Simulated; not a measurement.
# Simulated STM of graphene on Co(0001), part 2 of 3

What would an STM show on graphene on Co(0001) at several biases?

Plane-wave DFT, PBE-D3(BJ), built-in PAW (the session's first sound run).

So far, work function, upper face (eV): step 2 (relaxing the slab) 3.43.

### 3. Images and spectra

This step: plane-wave DFT, PBE-D3(BJ), built-in PAW; Tersoff-Hamann images.

In the Tersoff-Hamann model the current follows the density of the states between the Fermi level and the bias, at the tip's place. That density is a faint tail, so the mesh is dense, empty bands are added and converged tightly, and narrow windows give the spectrum.

File input.yaml:

```yaml
crystal:
  lattice:
    - [2.467, 0.0, 0.0]
    - [-1.2335, 2.1364846711, 0.0]
    - [0.0, 0.0, 25.40683]
  atoms:
    - { symbol: Co, position: [0.3333333333, 0.6666666667, 0.3345557081], spin: 1.7 }
    - { symbol: Co, position: [0.0, 0.0, 0.4146762898], spin: 1.7 }
    - { symbol: Co, position: [0.3333333333, 0.6666666667, 0.4942071549], spin: 1.7 }
    - { symbol: Co, position: [0.0, 0.0, 0.5708010084], spin: 1.7 }
    - { symbol: C, position: [0.0, 0.0, 0.6548081983] }
    - { symbol: C, position: [0.6666666667, 0.3333333333, 0.6542053809] }
magnetization:
  spin_polarized: true
kpoints:
  mp_grid: { grid: [30, 30, 1] }
hamiltonian:
  xc: pbe
  dispersion: d3bj
scf:
  occupations: { method: fermi_dirac, width: 0.05 }
  convergence: { dr2_threshold: 1.0e-09 }
  n_extra_bands: 15
efield:
  axis: 3
  dipole_correction: true
  ramp_position: 0.97
  ramp_width: 0.06
output:
  band_densities:
    - { e_range: [-0.3, 0] }
    - { e_range: [-1.0, 0] }
    - { e_range: [-2.0, 0] }
    - { e_range: [0, 0.3] }
    - { e_range: [0, 1.0] }
    - { e_range: [0, 2.0] }
    - { e_range: [-2.0, -1.8] }
    - { e_range: [-1.8, -1.6] }
    - { e_range: [-1.6, -1.4] }
    - { e_range: [-1.4, -1.2] }
    - { e_range: [-1.2, -1.0] }
    - { e_range: [-1.0, -0.8] }
    - { e_range: [-0.8, -0.6] }
    - { e_range: [-0.6, -0.4] }
    - { e_range: [-0.4, -0.2] }
    - { e_range: [-0.2, 0.0] }
    - { e_range: [0.0, 0.2] }
    - { e_range: [0.2, 0.4] }
    - { e_range: [0.4, 0.6] }
    - { e_range: [0.6, 0.8] }
    - { e_range: [0.8, 1.0] }
    - { e_range: [1.0, 1.2] }
    - { e_range: [1.2, 1.4] }
    - { e_range: [1.4, 1.6] }
    - { e_range: [1.6, 1.8] }
    - { e_range: [1.8, 2.0] }
  band_residual_tolerance: 0.0001
  dos: { projected: true, e_range: [-5, 4] }
  write_potential: true
  write_density: true
  volumetric_format: npy
```

Run with:

```bash
> dft run input.yaml --threads 4 --pin off --max-ram 6144MiB --backend cpu --events-out ev --progress --plain --runs-dir out
```

Numbers of over 12 decimals in the logs are rounded to 6 here.

The program printed:

```text
[...]
Crystal: 6 atoms, lattice volume = 133.912 Å³
Basis set: ecut = 420 eV, 2539 PW (Γ)
Bands: 53, of which v1, the nominal top of the filled ones, is band 38 counted from 1 (37 counted from 0)
Symmetry: 6 space group operations
k-points: 91 of 900 (time reversal used)
[...]
Starting moments: Σ|m| = 6.8 μB on 4 of 6 sites
[...]
SCF iter   1: F=—  HF=-21005.722678 eV  |F-HF|=—  |Δ(HF+E_count)|=         —  Δρ=6.30e-2 (↑2.74e-2 ↓6.30e-2)  dr2=8.08e0  dr2_m=9.86e-1  M=6.914 μB ∫|m|=7.206 μB  β_m=1.00  ethr=3.10e-3  p=-0.000 e·Å  D=-1.60e-6 V/Å  ΔV_dip=0.00 eV  dr2_dipole=1.10e-1  V_vac-E_F(+/−)=7.52/7.52 eV  ⟨swp⟩=10.9  Hψ=51732  notcnv=0  defer=229
[...]
SCF iter  16: F=-21006.697241 eV  HF=-21006.697241 eV  |F-HF|=8.29e-10  |Δ(HF+E_count)|=  1.46e-11  Δρ=6.81e-7 (↑4.27e-7 ↓6.81e-7)  dr2=9.21e-10  dr2_m=7.63e-11  M=6.408 μB ∫|m|=7.159 μB  ethr=1.32e-12  p=0.049 e·Å  D=6.57e-2 V/Å  ΔV_dip=-1.67 eV  dr2_dipole=6.81e-14  V_vac-E_F(+/−)=3.41/5.08 eV  ⟨swp⟩=15.6  Hψ=49335  notcnv=0
SCF 1 converged in 16 iterations: F = -21006.697241 eV  dr2 = 9.21e-10
[...]
solved again in the potential of the output density, not every published eigenvalue holds within its bar: in spin ↑, 1 eigenvalue moved, the lowest at band 1; the one that moved furthest (k=90, band 1), published at -91.233 eV, moved by 0.00016 eV, against a bar of 0.00014 eV; in spin ↓, 91 eigenvalues moved, the lowest at band 2; the one that moved furthest (k=90, band 2), published at -89.158 eV, moved by 0.00016 e [...]
[...]
SCF converged after 16 iterations
Magnetization: 6.4084 μB (41.2042 up, 34.7958 down)
Absolute magnetization: 7.1618 μB (∫|ρ↑−ρ↓|, with the PAW one-centre terms)
[...]
Per-site moments (μB) at R_I (Å): [(1.791491, 1.017637), (1.692692, 1.017637), (1.639773, 0.994770), (1.557705, 0.880422), (-0.027429, 0.587567), (0.026439, 0.587567)]
Free energy (F): -21006.697241 eV
[...]
Internal energy: -21006.666181 eV  (E = F + TS)
E sigma→0 (E₀):  -21006.681711 eV
Entropy (-TS):   -0.031060 eV (-5.177 meV/atom)
Fermi energy:    4.831577 eV
Dipole field:    D = 0.065660 V/Å  (p = 0.048591 e·Å, saw-weighted, corrected)
Work function:   Φ+ = 3.4148 eV   Φ− = 5.0830 eV
[...]
--- Band table (eV; the first three rows and the last of 182) ---
  k-point 0 ↑: bands = [... 34 lower, 2.4880, 3.0557, 3.0557, 3.4422, 3.4422, 3.7875, 3.7875, 3.9465, ... 11 higher]
  k-point 1 ↑: bands = [... 34 lower, 2.4983, 3.0413, 3.0481, 3.4352, 3.4378, 3.6982, 3.7871, 3.9223, ... 11 higher]
  k-point 2 ↑: bands = [... 34 lower, 2.5149, 2.9949, 3.0275, 3.3500, 3.4257, 3.5763, 3.7856, 3.9594, ... 11 higher]
  k-point 90 ↓: bands = [... 34 lower, 4.6798, 5.1863, 5.5787, 5.7647, 5.7846, 5.8449, 6.1651, 10.7224, ... 11 higher]
--- Band densities, each state counted as filled ---
  window                                       electrons  max residual (eV)  cut levels
  e_range: [-0.3, 0]                 0.202222 + 0.730000             4.0e-6           0
  e_range: [-1, 0]                   3.296667 + 4.033333             4.2e-6           0
  e_range: [-2, 0]                   7.693333 + 8.304444             4.2e-6           0
  e_range: [0, 0.3]                  0.232222 + 0.888889             1.1e-5           0
  e_range: [0, 1]                    0.805556 + 4.322222             4.4e-5           0
  e_range: [0, 2]                    1.438889 + 7.182222             4.4e-5           0
  e_range: [-2, -1.8]                0.676667 + 0.326667             3.6e-6           0
  e_range: [-1.8, -1.6]              0.904444 + 0.841111             3.3e-6           0
  e_range: [-1.6, -1.4]              0.926667 + 1.040000             3.9e-6           0
  e_range: [-1.4, -1.2]              0.720000 + 0.842222             3.1e-6           0
  e_range: [-1.2, -1]                1.168889 + 1.221111             2.7e-6           0
  e_range: [-1, -0.8]                1.363333 + 1.168889             3.0e-6           0
  e_range: [-0.8, -0.6]              1.066667 + 0.858889             3.6e-6           0
  e_range: [-0.6, -0.4]              0.617778 + 0.665556             4.2e-6           0
  e_range: [-0.4, -0.2]              0.135556 + 0.763333             4.0e-6           0
  e_range: [-0.2, 0]                 0.113333 + 0.576667             4.0e-6           0
  e_range: [0, 0.2]                  0.165556 + 0.615556             1.1e-5           0
  e_range: [0.2, 0.4]                0.140000 + 0.648889             1.1e-5           0
  e_range: [0.4, 0.6]                0.166667 + 0.865556             3.8e-5           0
  e_range: [0.6, 0.8]                0.180000 + 0.845556             3.4e-5           0
  e_range: [0.8, 1]                  0.153333 + 1.346667             4.4e-5           0
  e_range: [1, 1.2]                  0.130000 + 1.397778             3.2e-5           0
  e_range: [1.2, 1.4]                0.146667 + 0.672222             3.0e-5           0
  e_range: [1.4, 1.6]                0.053333 + 0.290000             2.4e-5           0
  e_range: [1.6, 1.8]                0.173333 + 0.280000             3.7e-5           0
  e_range: [1.8, 2]                  0.130000 + 0.220000             2.4e-5           0
```

Run time: 44 s. Hardware: 4 threads of INTEL XEON PLATINUM 8581C at 2.10GHz (Emerald Rapids), shared host; peak memory 1.5 GiB.

The column dr2 measures how far the density is from self-consistency, as an energy; F and HF (Harris–Foulkes) agree once it is small.

Numbers from this step:

- energy at zero smearing: -21006.6817 eV
- total moment: 6.408 μB
- site moments: 1.791, 1.693, 1.640, 1.558, -0.02743, 0.02644 μB
- work function, upper face: 3.415 eV
- work function, lower face: 5.083 eV
- dipole along the normal: 0.04859 e·Å
- decay constant at -0.3 V: 1.062 Å⁻¹
- decay constant at -1 V: 1.154 Å⁻¹
- decay constant at -2 V: 1.200 Å⁻¹
- decay constant at +0.3 V: 1.087 Å⁻¹
- decay constant at +1 V: 1.013 Å⁻¹
- decay constant at +2 V: 0.8900 Å⁻¹
- step between the vacuum levels: -1.668 eV

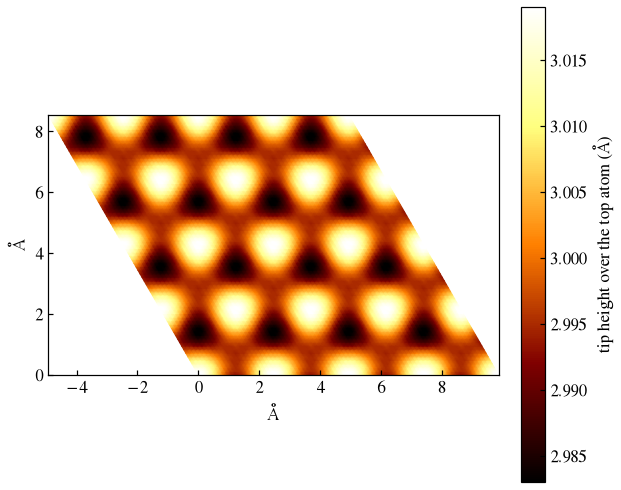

Tip height over the top atom over a1 and a2. Constant current at the density 2.800e-04 e/Å^3, sample bias +2 V, tip polarisation 0.4 along the up spin. The cell is repeated, with its origin at the lower left corner.

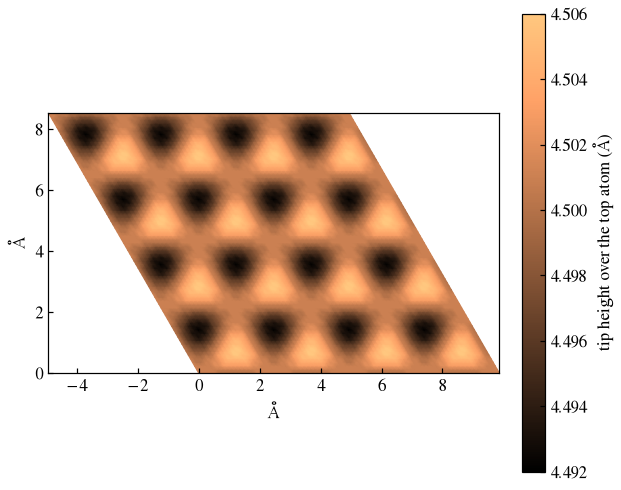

Tip height over the top atom over a1 and a2. Constant current at the density 1.424e-06 e/Å^3, sample bias -1 V. The cell is repeated, with its origin at the lower left corner.

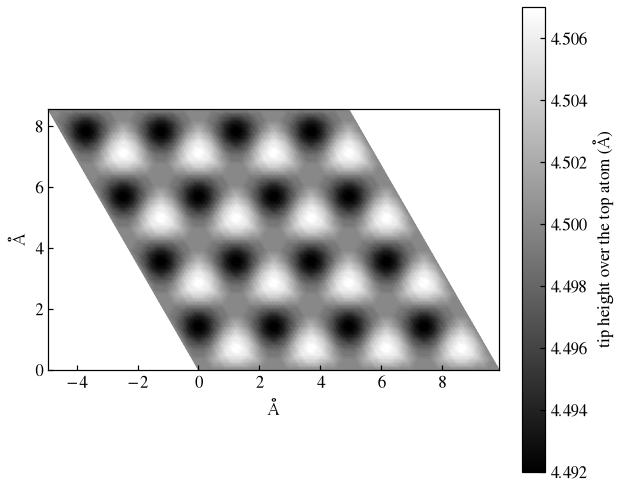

Tip height over the top atom over a1 and a2. Constant current at the density 1.679e-06 e/Å^3, sample bias -1 V, tip polarisation 0.4 along the up spin. The cell is repeated, with its origin at the lower left corner.

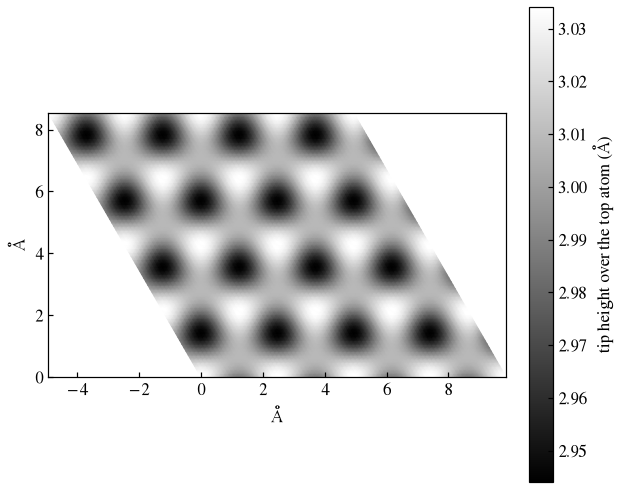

Tip height over the top atom over a1 and a2. Constant current at the density 7.213e-05 e/Å^3, sample bias -2 V. The cell is repeated, with its origin at the lower left corner.

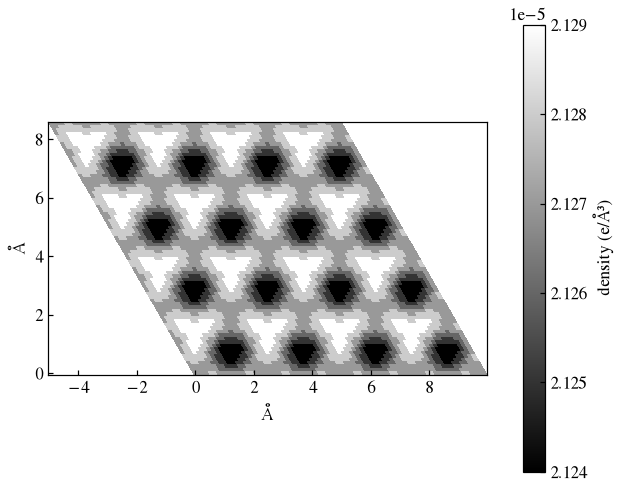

Density over a1 and a2. Constant height 4.5 Å over the top atom, sample bias +2 V. The cell is repeated, with its origin at the lower left corner.

Local density of states 4 A over the top atom against energy, zero at the Fermi level; values in e/(Å³ eV):

| energy (eV) | mean over the cell | over C (atom 5) | over Co (atom 4) |
| --- | --- | --- | --- |
| -1.90 | 7.4e-7 | 8.2e-7 | 8.2e-7 |
| -1.70 | 1.1e-6 | 1.2e-6 | 1.2e-6 |
| -1.50 | 1.2e-6 | 1.5e-6 | 1.5e-6 |
| -1.30 | 2.1e-6 | 2.2e-6 | 2.2e-6 |
| -1.10 | 3.5e-6 | 3.5e-6 | 3.5e-6 |
| -0.90 | 3.3e-6 | 3.5e-6 | 3.5e-6 |
| -0.70 | 3.2e-6 | 3.2e-6 | 3.2e-6 |
| -0.50 | 4.9e-6 | 4.8e-6 | 4.8e-6 |
| -0.30 | 4.0e-6 | 4.0e-6 | 4.0e-6 |
| -0.10 | 6.9e-6 | 6.9e-6 | 6.9e-6 |
| 0.10 | 4.3e-6 | 4.4e-6 | 4.4e-6 |
| 0.30 | 9.1e-6 | 9.2e-6 | 9.2e-6 |
| 0.50 | 1.9e-5 | 1.9e-5 | 1.9e-5 |
| 0.70 | 9.4e-6 | 9.4e-6 | 9.4e-6 |
| 0.90 | 2.5e-5 | 2.5e-5 | 2.5e-5 |
| 1.10 | 3.1e-5 | 3.1e-5 | 3.1e-5 |
| 1.30 | 3.3e-5 | 3.3e-5 | 3.3e-5 |
| 1.50 | 4.5e-5 | 4.5e-5 | 4.5e-5 |
| 1.70 | 3.0e-5 | 3.1e-5 | 3.1e-5 |
| 1.90 | 5.1e-5 | 5.1e-5 | 5.1e-5 |

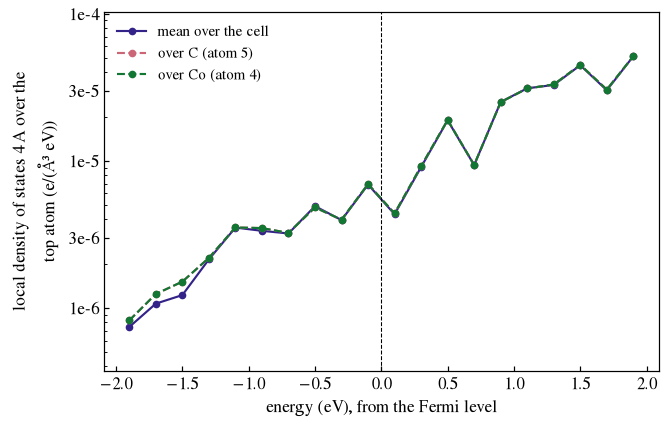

Local density of states 4 A over the top atom, plotted against energy.

Spin polarisation of the vacuum states at 4 A against energy, zero at the Fermi level:

| energy (eV) | mean over the cell | over C (atom 5) | over Co (atom 4) |
| --- | --- | --- | --- |
| -1.90 | 0.343 | 0.290 | 0.290 |
| -1.70 | -0.303 | -0.327 | -0.327 |
| -1.50 | -0.417 | -0.491 | -0.491 |
| -1.30 | 0.294 | 0.263 | 0.263 |
| -1.10 | 0.458 | 0.463 | 0.463 |
| -0.90 | 0.279 | 0.248 | 0.248 |
| -0.70 | 0.487 | 0.460 | 0.460 |
| -0.50 | 0.939 | 0.936 | 0.936 |
| -0.30 | 0.490 | 0.476 | 0.476 |
| -0.10 | 0.164 | 0.168 | 0.168 |
| 0.10 | 0.853 | 0.853 | 0.853 |
| 0.30 | 0.283 | 0.291 | 0.291 |
| 0.50 | -0.462 | -0.451 | -0.451 |
| 0.70 | -0.208 | -0.195 | -0.195 |
| 0.90 | -0.172 | -0.160 | -0.160 |
| 1.10 | -0.581 | -0.570 | -0.570 |
| 1.30 | -0.419 | -0.416 | -0.416 |
| 1.50 | -0.259 | -0.261 | -0.261 |
| 1.70 | -0.243 | -0.243 | -0.243 |
| 1.90 | -0.388 | -0.394 | -0.394 |

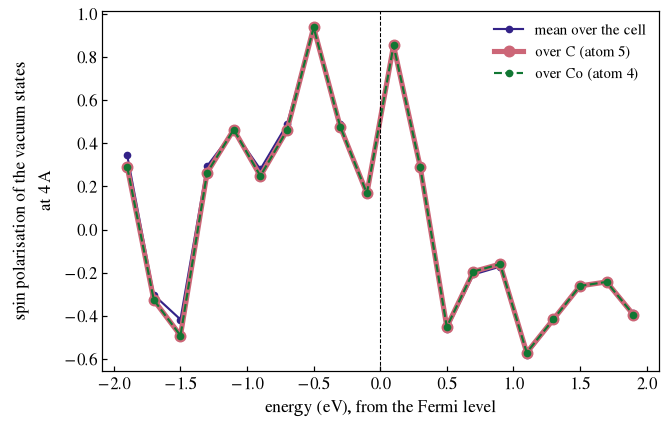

Spin polarisation of the vacuum states at 4 A, plotted against energy.

States from 0 to 1 eV. The planar mean of the window's density by height over the top atom:

| height over the top atom (Å) | planar mean of the window's density (e/Å³) |
| --- | --- |
| 1.50 | 0.00333 |
| 1.75 | 0.00178 |
| 2.00 | 9.8e-4 |
| 2.25 | 5.5e-4 |
| 2.50 | 3.1e-4 |
| 2.75 | 1.8e-4 |
| 3.00 | 1.1e-4 |
| 3.25 | 6.2e-5 |
| 3.50 | 3.7e-5 |
| 3.75 | 2.2e-5 |
| 4.00 | 1.3e-5 |
| 4.25 | 8.1e-6 |
| 4.50 | 4.9e-6 |
| 4.75 | 3.0e-6 |
| 5.00 | 1.8e-6 |
| 5.25 | 1.1e-6 |
| 5.50 | 7.0e-7 |
| 5.75 | 4.3e-7 |
| 6.00 | 2.7e-7 |
| 6.25 | 1.7e-7 |
| 6.50 | 1.1e-7 |
| 6.75 | 6.6e-8 |
| 7.00 | 4.1e-8 |

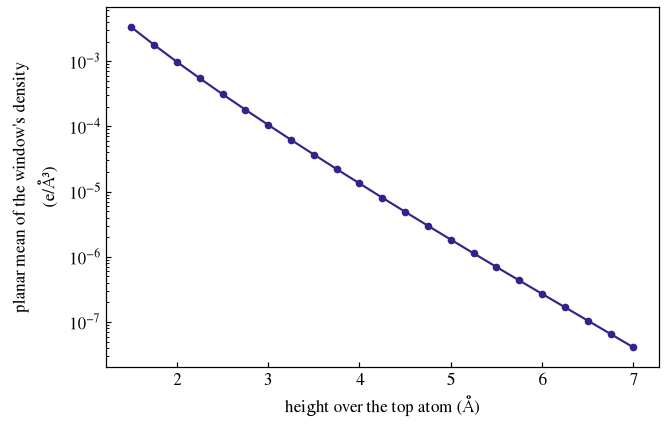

Planar mean of the window's density, plotted against height over the top atom.

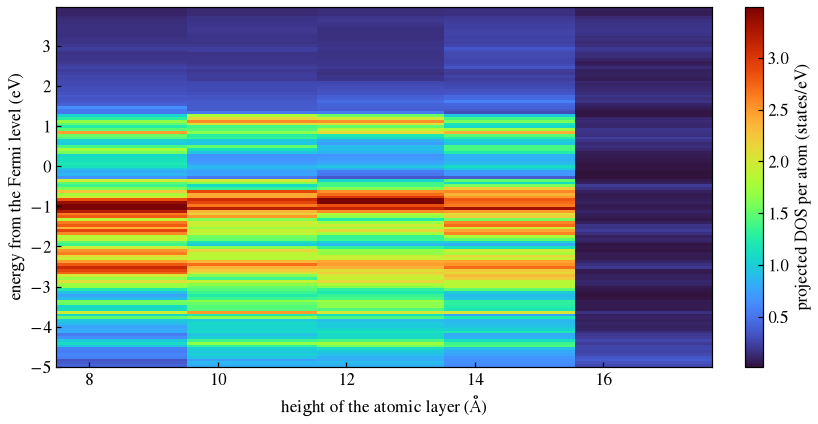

Projected DOS per atom over height of the atomic layer and energy from the Fermi level. Layers: Co Co Co Co C2 from below.

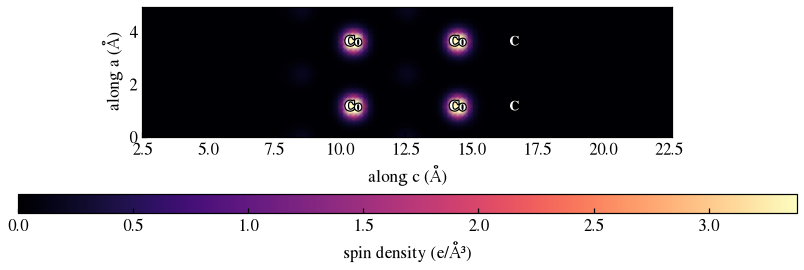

Spin density in the ca plane at fractional y = 0.000, with atoms of Co and C within 0.2 Å of it. The map starts off the cell's origin, so that atoms lie inside it. The far vacuum is left out of the map.

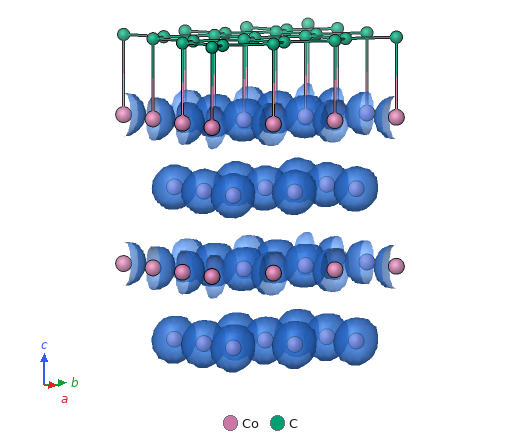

Surface of spin density = 0.44 e/Å³, which holds about 70 % of the integral of its size. 3×3×1 cells are drawn.

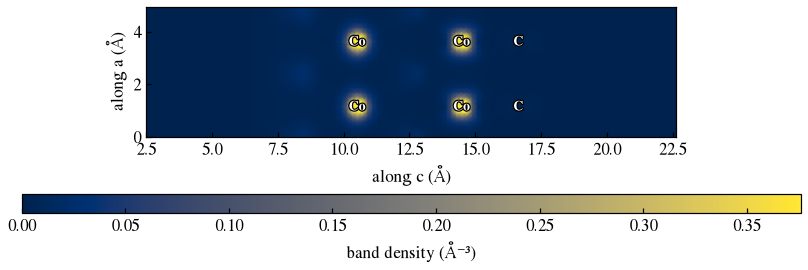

Band density in the ca plane at fractional y = 0.000, with atoms of Co and C within 0.2 Å of it. The map starts off the cell's origin, so that atoms lie inside it. The far vacuum is left out of the map.

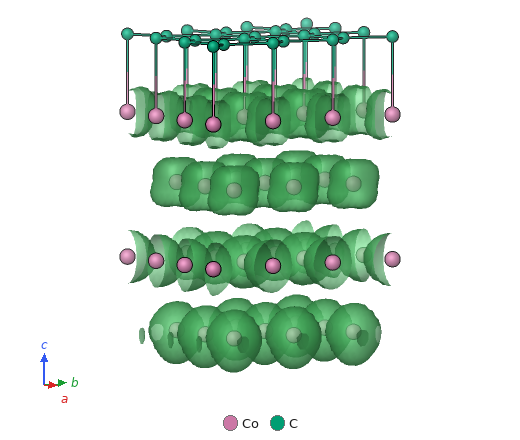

Surface of band density = 0.022 Å⁻³, which holds about 70 % of the integral of its size. 3×3×1 cells are drawn.

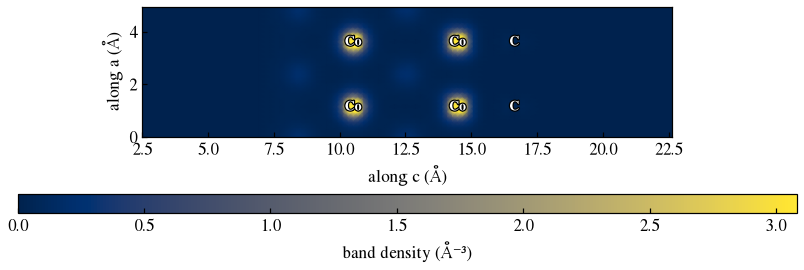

Band density in the ca plane at fractional y = 0.000, with atoms of Co and C within 0.2 Å of it. The map starts off the cell's origin, so that atoms lie inside it. The far vacuum is left out of the map.

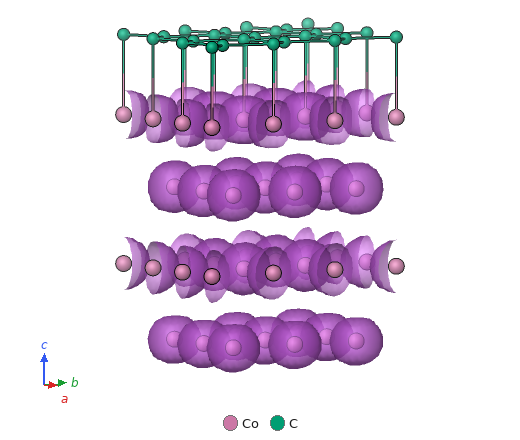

Surface of band density = 0.23 Å⁻³, which holds about 70 % of the integral of its size. 3×3×1 cells are drawn.

By hand: a state at energy E under a flat barrier decays with κ = 0.512 √(barrier in eV) Å⁻¹. For the window at +0.3 V the mean barrier is 3.41 − (+0.15) = 3.26 eV, so κ = 0.93 Å⁻¹ for states at the zone centre; the fit gives 1.09 Å⁻¹. It is larger, as for states with momentum along the surface, which decay faster.

Over the biases and setpoints the corrugation runs from 7.5e-4 to 0.11 Å.

[end of part 2 of 3]

[Logs are printed without paths, hosts, clocks, repeated set-up lines and the standing remarks that a program may print on its own settings, such as how far it seeks lower states.]

[Hosts, paths, dates, database ids (printed as entryN), source tags and the programs' standing remarks are cut or masked in the printed files.]
